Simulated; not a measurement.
# Bands of AlCl₃ bilayer along high-symmetry lines in an electric field

AlCl₃ bilayer, a = 5.942 Å in the plane. A PBE calculation by the program (a plane-wave cutoff of 420 eV and 12 × 12 × 1 k-points). The field stands at right angles to the layer. Each panel has its zero at its own valence-band top.

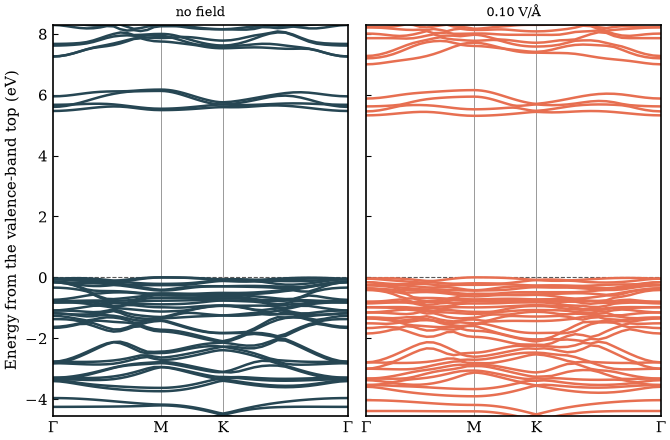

| field | gap on the path (eV) | smallest vertical gap (eV) | valence top | conduction bottom |
| --- | --- | --- | --- | --- |
| no field | 5.47 | 5.50 | M | Γ |
| 0.10 V/Å | 5.31 | 5.31 | M | M |

The gap on this path is largest with no field, 5.47 eV, and smallest with 0.10 V/Å, 5.31 eV. Gaps from PBE tend to fall short of measured ones, often by a third or more.

Wall times of the underlying runs (PBE-D4, AlCl3, 16 atoms, k-mesh 12×12×1, cutoff 420 eV), all on 4 threads of Intel Xeon Platinum 8488C (Sapphire Rapids), shared host:

| run | wall time |
| --- | --- |
| SCF, bands and DOS | 77 s |
| SCF and bands | 50 s |
